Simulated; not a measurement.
# 1T-PbCl2 monolayer in a perpendicular field, part 2 of 2

Wanted: the out-of-plane response of the 1T-PbCl2 monolayer. A positive field points along +c.

Plane-wave DFT, PBE-D3(BJ), built-in PAW.

So far. Step 2 (Relaxation): The lattice constant a goes from 3.375 to 4.328 Å.

## Step 3: Atoms held, field 0, start network

A sawtooth potential applies the field, turning back in the middle of the vacuum. With the dipole correction the typed value is the field outside the slab. The induced dipole is small, so the SCF threshold is tight.

The cell differs from the one that the last finished run ended in (c 36.794 → 21.038 Å).

Contents of input.yaml:

```yaml
crystal:
  lattice:
    - [4.3281494833, 0.0, 0.0]
    - [-2.1640747417, 3.7482874039, 0.0]
    - [0.0, 0.0, 21.0376351076]
  atoms:
    - { symbol: Cl, position: [0.6666666667, 0.3333333333, 0.4278047392] }
    - { symbol: Pb, position: [0.0, 0.0, 0.5] }
    - { symbol: Cl, position: [0.3333333333, 0.6666666667, 0.5721952608] }
kpoints:
  mp_grid: { grid: [18, 18, 1] }
  band_path:
    path: [[0, 0, 0], [0.5, 0, 0], [0.33333333, 0.33333333, 0], [0, 0, 0]]
    npoints: 16
hamiltonian:
  xc: pbe
  dispersion: d3bj
scf:
  occupations: { method: fermi_dirac, width: 0.02585 }
  convergence: { dr2_threshold: 1.0e-10 }
efield:
  axis: 3
  dipole_correction: true
  ramp_position: 0.97
  ramp_width: 0.06
  amplitude: 0
output:
  dos: { projected: true, e_range: [-6, 5] }
  write_potential: true
  write_density: true
  volumetric_format: npy
  elf: true
```

Command:

```console
dft run input.yaml --threads 2 --pin off --max-ram 3072MiB --backend cpu --events-out ev --progress --plain --runs-dir out
```

Numbers of over 12 decimals in the logs are rounded to 6 here.

Output:

```text
[...]
Crystal: 3 atoms, lattice volume = 341.297 Å³
Basis set: ecut = 420 eV, 6677 PW (Γ)
Bands: 18, of which v1, the nominal top of the filled ones, is band 14 counted from 1 (13 counted from 0)
Symmetry: 6 space group operations
k-points: 37 of 324 (time reversal used)
[...]
SCF iter   1: F=—  HF=-14069.277947 eV  |F-HF|=—  |Δ(HF+E_count)|=         —  Δρ=4.03e-4  dr2=7.42e-4  ethr=1.77e-3  p=0.000 e·Å  D=5.51e-15 V/Å  ΔV_dip=-0.00 eV  dr2_dipole=1.33e-9  V_vac-E_F(+/−)=5.80/5.80 eV  ⟨swp⟩=8.8  Hψ=4543  notcnv=0
efield: sawtooth ramp at fractional position 0.9700 (set: `efield.ramp_position`, or a place that a band, a saddle search or an elastic batch's reference lends), width 0.0600; the density the first Hamiltonian is built on has a dipole p = 0.000 e·Å; the dipole correction subtracts the counter field D = 5.51e-15 V/Å, which shifts the + side's vacuum level by -0.00 eV against the − side's; the planar-averaged density in the ramp window peaks in size at 1.3e-6 e/Å³
[...]
SCF iter   2: F=—  HF=-14069.278385 eV  |F-HF|=—  |Δ(HF+E_count)|=   4.38e-4  Δρ=1.77e-4  dr2=1.68e-4  ethr=2.65e-6  p=-0.000 e·Å  D=-1.22e-5 V/Å  ΔV_dip=0.00 eV  dr2_dipole=6.29e-9  V_vac-E_F(+/−)=5.77/5.77 eV  ⟨swp⟩=3.2  Hψ=1934  notcnv=0
[...]
SCF iter   9: F=-14069.278678 eV  HF=-14069.278678 eV  |F-HF|=3.64e-11  |Δ(HF+E_count)|=  3.40e-10  Δρ=8.62e-8  dr2=4.62e-11  ethr=1.00e-12  p=-0.000 e·Å  D=-3.37e-7 V/Å  ΔV_dip=0.00 eV  dr2_dipole=2.64e-12  V_vac-E_F(+/−)=5.76/5.76 eV  ⟨swp⟩=2.9  Hψ=2534  notcnv=0
SCF 1 converged in 9 iterations: F = -14069.278678 eV  dr2 = 4.62e-11
[...]
NSCF: frozen V_eff on 49 k-points
efield: sawtooth ramp at fractional position 0.9700 (kept from the solve that this one continues, or follows in the run), width 0.0600; the density the first Hamiltonian is built on has a dipole p = -0.000 e·Å; the dipole correction subtracts the counter field D = -3.37e-7 V/Å, which shifts the + side's vacuum level by +0.00 eV against the − side's; the planar-averaged density in the ramp window peaks in size at 1.4e-7 e/Å³
[...]
SCF converged after 9 iterations
Free energy (F): -14069.278678 eV
[...]
Internal energy: -14069.278678 eV  (E = F + TS)
E sigma→0 (E₀):  -14069.278678 eV
Fermi energy:    -2.958000 eV
Dipole field:    D = 0.000001 V/Å  (p = 0.000003 e·Å, saw-weighted, corrected)
Work function:   Φ+ = 5.7604 eV   Φ− = 5.7604 eV
Levels:          The Fermi level and band energies are counted from a zero that moves with the ramp; work functions are not
[...]
--- Band table (eV; the first three rows and the last of 37) ---
  k-point 0: bands = [... 10 lower, -5.7684, -5.7684, -5.6456, -5.1115, -1.4321, 0.3549, 0.3549, 2.2124]
  k-point 1: bands = [... 10 lower, -5.7963, -5.7494, -5.6422, -5.0591, -1.3577, 0.2917, 0.3817, 2.2773]
  k-point 2: bands = [... 10 lower, -5.8794, -5.7181, -5.6364, -4.9458, -1.1595, 0.1602, 0.4569, 2.4345]
  k-point 36: bands = [... 10 lower, -6.7085, -5.6524, -5.6524, -4.5427, 0.5474, 0.5474, 0.8190, 4.1393]
```

It took 21 s on 2 threads of Arm Neoverse V1, shared host; peak memory 0.63 GiB.

The column dr2 measures how far the density is from self-consistency, as an energy; F and HF (Harris–Foulkes) agree once it is small.

This step gave:

```yaml
dipole_along_the_normal: 2.52e-6 e·Å
gap_along_the_path: 3.111 eV
smallest_direct_gap_along_the_path: 3.679 eV
ionisation_energy_upper_face: 7.345 eV
electron_affinity_upper_face: 4.235 eV
gap_the_smaller_of_path_and_mesh: 3.111 eV
```

Running mean over a fixed 2.8 Å (it still follows the layers) of the planar mean; the ramp of the sawtooth is left out. The electron's electrostatic potential energy less the Fermi level by z:

| z (Å) | electron's electrostatic potential energy less the Fermi level (eV) |
| --- | --- |
| 4 | 5.76 |
| 6 | 5.75 |
| 8 | 2.60 |
| 10 | -4.20 |
| 12 | -1.17 |
| 14 | 5.28 |
| 16 | 5.76 |
| 18 | 5.76 |

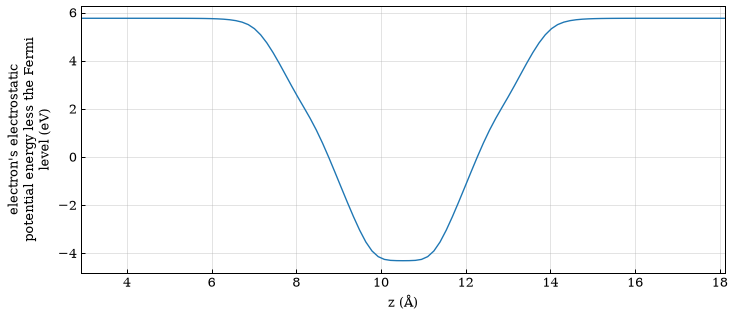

Electron's electrostatic potential energy less the Fermi level against z.

The density of states has structure finer than the step of the table below, so its rows give means over 0.5 eV, whole bins alone (the curve runs from -6 to 3.51 eV). Peaks (eV: height): -3.30: 11.3, -2.77: 24.8, -2.64: 43.8, -1.81: 9.69.

Density of states against energy, zero at the Fermi level of the run, which the smearing sets inside the gap; means over each step:

| energy (eV) | density of states (states/eV a cell) |
| --- | --- |
| -5.0 | 0 |
| -4.5 | 1.18 |
| -4.0 | 3.72 |
| -3.5 | 4.94 |
| -3.0 | 5.02 |
| -2.5 | 5.10 |
| -2.0 | 2.46 |
| -1.5 | 1.48 |
| -1.0 | 0 |
| -0.5 | 0 |
| 0.0 | 0 |
| 0.5 | 0 |
| 1.0 | 0 |
| 1.5 | 0.132 |
| 2.0 | 0.519 |
| 2.5 | 2.16 |
| 3.0 | 2.35 |

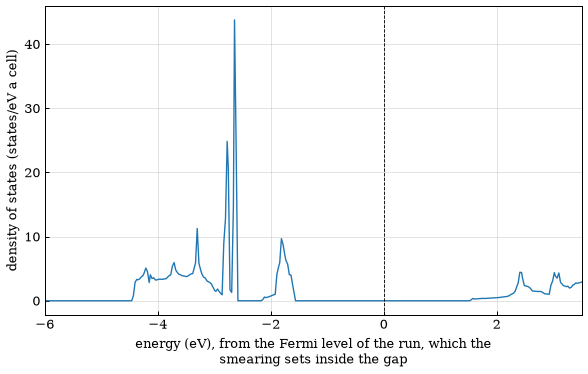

Density of states against energy.

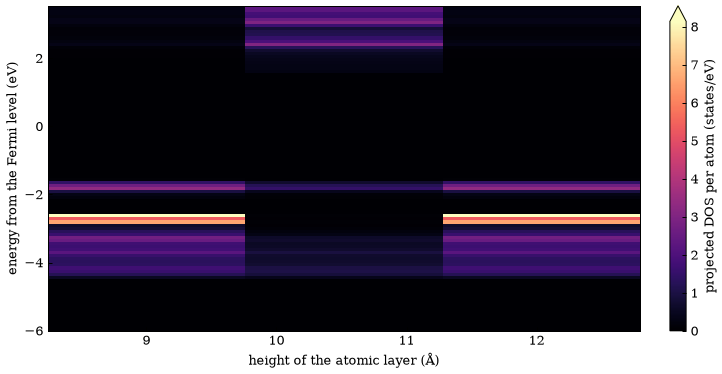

Projected DOS per atom over height of the atomic layer and energy from the Fermi level. Layers: Cl Pb Cl from below.

The electronic bands at the labelled points (eV, zero at the Fermi level of the run, which the smearing sets inside the gap):

| point | band 11 | band 12 | band 13 | band 14 | band 15 | band 16 | band 17 | band 18 |
| --- | --- | --- | --- | --- | --- | --- | --- | --- |
| Γ | -2.81 | -2.81 | -2.69 | -2.15 | 1.53 | 3.31 | 3.31 | 5.17 |
| M | -3.30 | -2.73 | -2.65 | -1.90 | 2.41 | 3.99 | 4.04 | 6.21 |
| K | -3.75 | -2.69 | -2.69 | -1.58 | 3.51 | 3.51 | 3.78 | 7.10 |
| Γ | -2.81 | -2.81 | -2.69 | -2.15 | 1.53 | 3.31 | 3.31 | 5.17 |

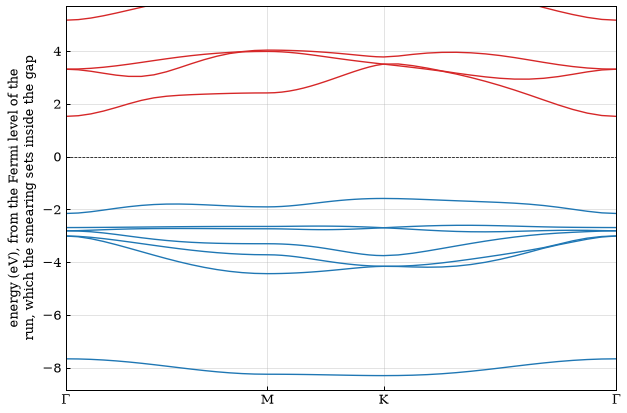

Electronic bands along the path; lines of filled and empty bands in two colours.

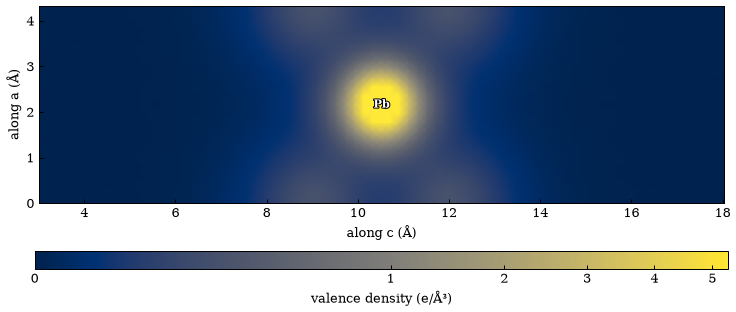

Valence density in the ca plane at fractional y = 0.000, with atoms of Pb within 0.2 Å of it. It is the smooth field of the valence electrons, not physical close to the nuclei. The map starts off the cell's origin, so that atoms lie inside it. The colour scale is stretched toward low values. The far vacuum is left out of the map.

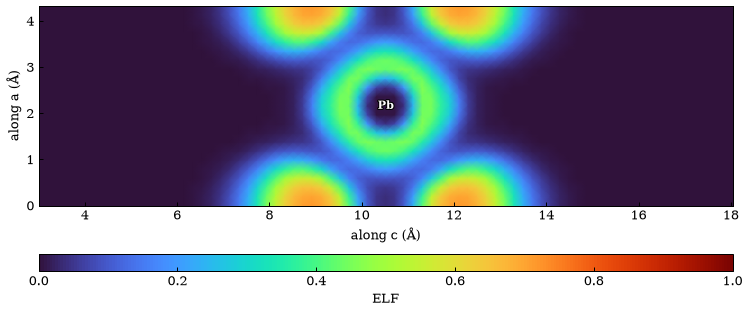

ELF in the ca plane at fractional y = 0.000, with atoms of Pb within 0.2 Å of it. It is the smooth field of the valence electrons, not physical close to the nuclei. The map starts off the cell's origin, so that atoms lie inside it. The far vacuum is left out of the map.

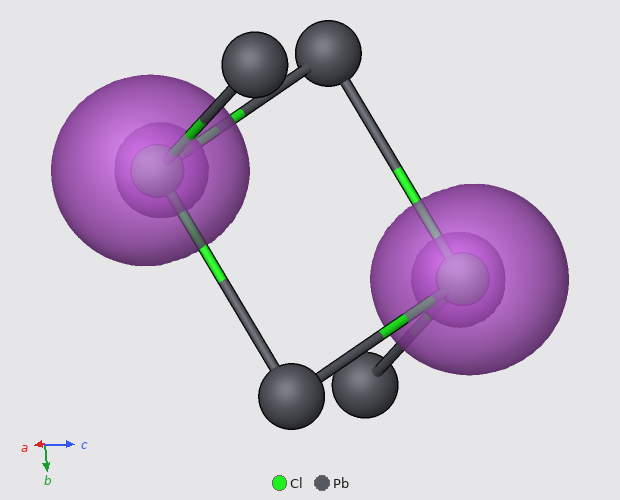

Surface of ELF = 0.81.

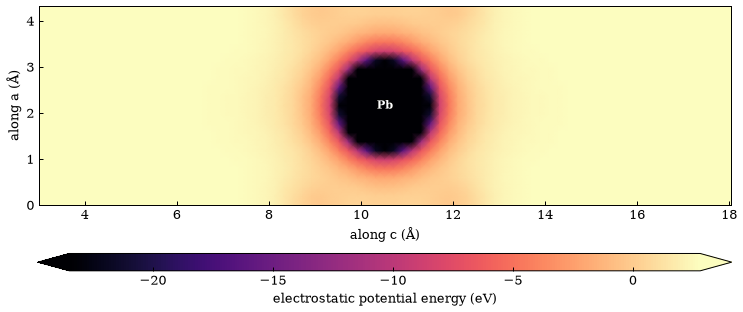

Electrostatic potential energy in the ca plane at fractional y = 0.000, with atoms of Pb within 0.2 Å of it. With pseudopotentials it is smooth inside the atoms' cores, unlike the true potential. The map starts off the cell's origin, so that atoms lie inside it. The far vacuum is left out of the map.

The gap is 3.11 eV, with the valence edge 7.35 eV and the conduction edge 4.23 eV under the upper vacuum level. Spin-orbit coupling, left out in this run, matters for the bands of elements this heavy.

## Step 4: Atoms held, field 0.1 V/Å

input.yaml, as its differences from that of step 3:

```diff
@@ -23,7 +23,6 @@
   dipole_correction: true
-  ramp_position: 0.97
-  ramp_width: 0.06
-  amplitude: 0
+  ramp_position: 0.9392
+  ramp_width: 0.1217
+  amplitude: 0.1
 output:
-  dos: { projected: true, e_range: [-6, 5] }
   write_potential: true
@@ -31,2 +30 @@
   volumetric_format: npy
-  elf: true
```

Output:

```text
[...]
Crystal: 3 atoms, lattice volume = 341.297 Å³
Basis set: ecut = 420 eV, 6677 PW (Γ)
Bands: 18, of which v1, the nominal top of the filled ones, is band 14 counted from 1 (13 counted from 0)
Symmetry: 6 space group operations
k-points: 37 of 324 (time reversal used)
[...]
--- Band table (eV; the first three rows and the last of 37) ---
  k-point 0: bands = [... 10 lower, -5.7658, -5.7658, -5.6479, -5.1103, -1.4327, 0.3545, 0.3545, 2.0487]
  k-point 1: bands = [... 10 lower, -5.7944, -5.7475, -5.6440, -5.0581, -1.3582, 0.2912, 0.3813, 2.0995]
  k-point 2: bands = [... 10 lower, -5.8786, -5.7170, -5.6374, -4.9452, -1.1601, 0.1595, 0.4565, 2.2252]
  k-point 36: bands = [... 10 lower, -6.7091, -5.6637, -5.6412, -4.5429, 0.5466, 0.5473, 0.8186, 4.1276]
[key lines of the parts left out:]
SCF converged after 11 iterations
Free energy (F): -14069.280483 eV
Fermi energy:    -2.958406 eV
Dipole field:    D = 0.019143 V/Å  (p = 0.036106 e·Å, saw-weighted, corrected)
```

It took 22 s on 2 threads; peak memory 0.61 GiB; 43 s of CPU time.

The dipole is 0.0361 e·Å, and the gap 3.110 eV.

## Step 5: Single point, field -0.1 V/Å

input.yaml, as its differences from that of step 4:

```diff
@@ -25,3 +25,3 @@
   ramp_width: 0.1217
-  amplitude: 0.1
+  amplitude: -0.1
 output:
```

Output:

```text
[...]
Crystal: 3 atoms, lattice volume = 341.297 Å³
Basis set: ecut = 420 eV, 6677 PW (Γ)
Bands: 18, of which v1, the nominal top of the filled ones, is band 14 counted from 1 (13 counted from 0)
Symmetry: 6 space group operations
k-points: 37 of 324 (time reversal used)
[...]
--- Band table (eV; the first three rows and the last of 37) ---
  k-point 0: bands = [... 10 lower, -5.7657, -5.7657, -5.6477, -5.1101, -1.4325, 0.3547, 0.3547, 2.0489]
  k-point 1: bands = [... 10 lower, -5.7943, -5.7473, -5.6438, -5.0579, -1.3581, 0.2913, 0.3815, 2.0996]
  k-point 2: bands = [... 10 lower, -5.8785, -5.7168, -5.6372, -4.9450, -1.1599, 0.1596, 0.4567, 2.2253]
  k-point 36: bands = [... 10 lower, -6.7090, -5.6635, -5.6410, -4.5428, 0.5468, 0.5474, 0.8187, 4.1278]
[key lines of the parts left out:]
SCF converged after 11 iterations
Free energy (F): -14069.280483 eV
Fermi energy:    -2.958236 eV
Dipole field:    D = -0.019143 V/Å  (p = -0.036106 e·Å, saw-weighted, corrected)
```

Wall time 22 s (2 threads); peak memory 0.62 GiB.

The dipole is -0.0361 e·Å, and the gap 3.110 eV.

## Step 6: Response, atoms held

This step: plane-wave DFT, PBE-D3(BJ), built-in PAW; response to a field along the normal, atoms held.

The dipoles give the slope, and the difference of two potentials shows where the field is screened.

This step gave:

```yaml
equivalent_conductor_thickness_p_eps_0ae: 4.027 Å
distance_between_the_outer_atoms: 3.038 Å
```

The dipole of the cell by applied field:

| applied field (V/Å) | dipole of the cell (e·Å) |
| --- | --- |
| -0.1000 | -0.0361 |
| 0.0000 | 2.5e-6 |
| 0.1000 | 0.0361 |

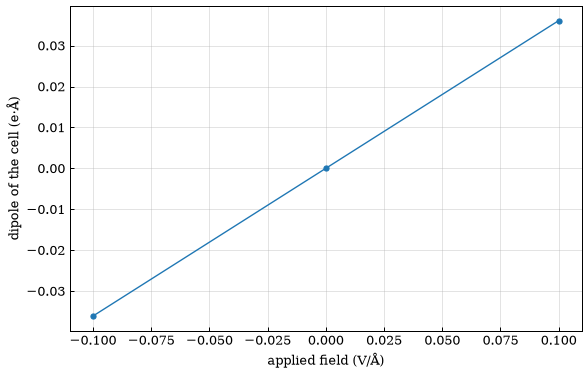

Dipole of the cell against applied field.

Local field over the applied field, running mean. From the potentials at -0.1 and 0.1 V/Å; running mean over 2.5 Å. The local field over applied field by z:

| z (Å) | local field over applied field |
| --- | --- |
| 5 | 0.999 |
| 6 | 0.986 |
| 7 | 0.891 |
| 8 | 0.627 |
| 9 | 0.326 |
| 10 | 0.174 |
| 11 | 0.171 |
| 12 | 0.317 |
| 13 | 0.615 |
| 14 | 0.884 |
| 15 | 0.985 |
| 16 | 0.999 |

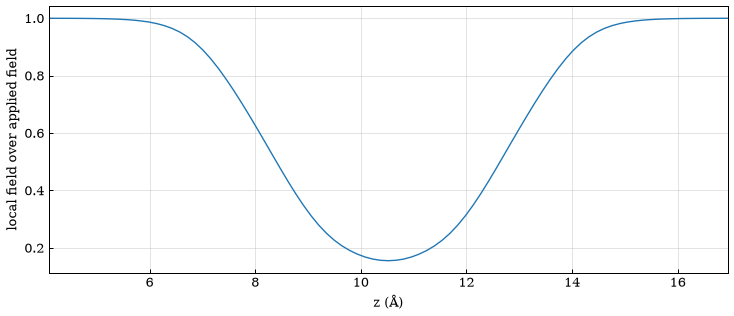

Local field over applied field against z.

Electrons, planar mean, per unit field. The induced electron density by z:

| z (Å) | induced electron density (e/Å³ per V/Å) |
| --- | --- |
| 5 | 4.1e-6 |
| 6 | 5.5e-5 |
| 7 | 5.7e-4 |
| 8 | 0.00289 |
| 9 | 0.00127 |
| 10 | -2.5e-4 |
| 11 | 2.9e-4 |
| 12 | -0.00119 |
| 13 | -0.00297 |
| 14 | -6.1e-4 |
| 15 | -6.1e-5 |
| 16 | -4.6e-6 |

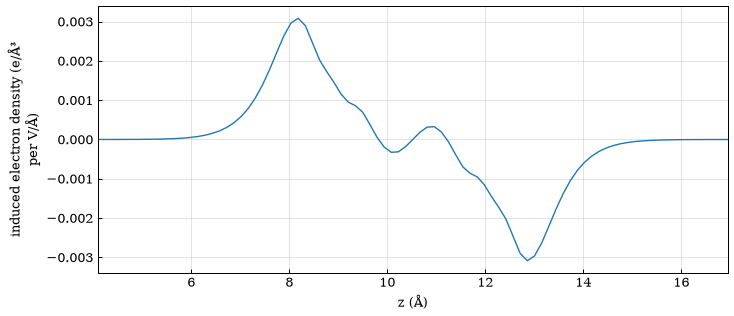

Induced electron density against z.

The smaller of the gaps on the path and on the k-mesh, counted as 0 under 0.03 eV; in a wide-gap layer a fall can come from a state in the tilted vacuum. The gap stays at 3.11 eV for applied field from -0.1 to 0.1 V/Å.

By hand: between -0.1 and 0.1 V/Å the dipole changes by 0.07221 e·Å, a slope of 0.3611 e·Å²/V. A perfect conductor of thickness t has p = ε₀AEt, so t = 180.95 × 0.3611 / 16.223 = 4.03 Å (e/ε₀ = 180.95 V·Å, A in Å²).

The induced dipole is that of a conductor 4.03 Å thick.

## Step 7: Summary of results

- gap without field: 3.11 eV
- ionisation energy, upper face: 7.35 eV
- electron affinity, upper face: 4.23 eV
- equivalent conductor thickness, atoms held: 4.03 Å

What this shows: The induced dipole equals that of a perfect conductor 4.03 Å thick, while the outer atoms lie 3.04 Å apart; an out-of-plane ε follows only once a thickness t is chosen, by 1 − 1/ε = 4.03 Å / t. The gap stays within 0.01 eV of 3.11 eV over the fields run, up to 0.1 V/Å in size. Semilocal functionals give gaps that are too small, and excitons are not included. Spin-orbit coupling is left out, which matters for the bands of elements this heavy.

[Logs are printed without paths, hosts, clocks, repeated set-up lines and the standing remarks that a program may print on its own settings, such as how far it seeks lower states.]

[Hosts, paths, dates, database ids (printed as entryN), source tags and the programs' standing remarks are cut or masked in the printed files.]

[Maps of the electrostatic potential energy from the program leave out the sawtooth potential of an applied field or a dipole correction, so their vacuum need not be flat; planar profiles and work functions include it.]
